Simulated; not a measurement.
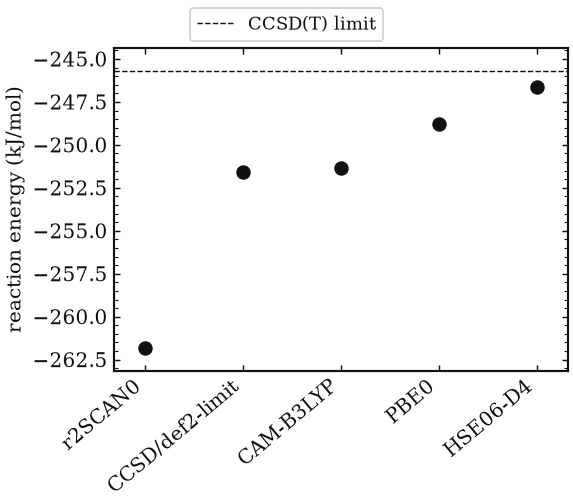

Electronic reaction energy of C₃H₇FMg (C[CH](C)[Mg][F]) + HBr (Br) → MgBrF ([F][Mg][Br]) + C₃H₈ (CCC) (SMILES in brackets) at several levels (functionals in def2-TZVPP unless a basis is named), isolated molecules at PBE0-D4 triple-zeta geometries, minima by their frequencies, no zero-point or thermal terms. The line is frozen-core CCSD(T) at the basis limit (MP2 extrapolated from triple and quadruple zeta, plus CCSD(T) less MP2 in a smaller set). No dispersion term is added to r2SCAN0, CAM-B3LYP and PBE0.

Which level comes closest to the line (CCSD(T) limit), and which misses most?

Closest HSE06-D4 (−246.6 kJ/mol), against −245.7 kJ/mol; farthest r2SCAN0 (−261.8 kJ/mol).

Give the values.

```
          level  kJ/mol  less CCSD(T) limit
        r2SCAN0  −261.8               −16.2
CCSD/def2-limit  −251.6                −5.9
      CAM-B3LYP  −251.3                −5.6
           PBE0  −248.8                −3.1
       HSE06-D4  −246.6                −0.9
  CCSD(T) limit  −245.7                 0.0
```

Caveats: no scalar relativity up to krypton; outer-core shells are correlated without core-valence functions, which makes the correlated values less sure; one conformer of each flexible molecule.
